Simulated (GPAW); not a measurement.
# Mg₂Si: crystal density minus free atoms

Mg₂Si in the cubic space group Fm3̄m, with a = 6.360 Å. Plotted is the PBE density from GPAW (a 450 eV cutoff and 6 × 6 × 6 k-points) minus the superposed densities of free spherical atoms, in a plane that holds the shortest Si–Mg distance. The cell and the atoms were relaxed with PBE first. Green marks more electrons than in the free atoms, pink fewer; grey discs hide the 0.65 Å about each nucleus in or near the plane.

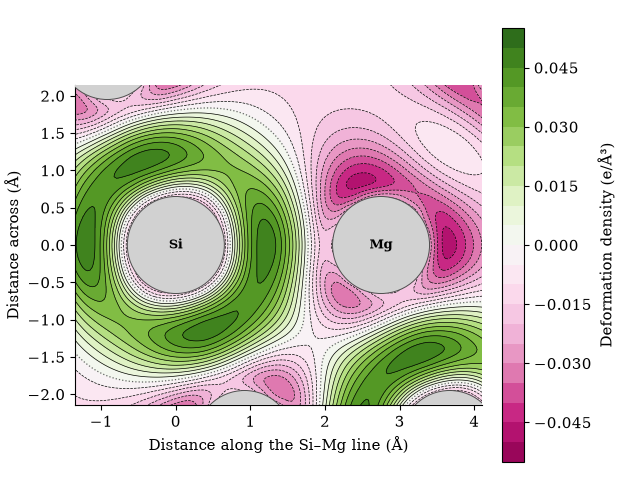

Si and Mg are 2.75 Å apart, and the deformation density between them is highest about halfway, at 0.052 e/Å³. Counted over the region closer to an atom than to any other, the charges are Si −0.47 e and Mg +0.23 e (positive where electrons were lost). Charges counted in this way are much smaller than oxidation numbers.

Values given without a source come from calculations.

Cost of the run (GPAW, SCF and density, PBE, Mg2Si, 3 atoms, k-mesh 6×6×6, cutoff 450 eV): 8.5 s of wall time on 8 MPI ranks of Arm Neoverse N1, shared host.
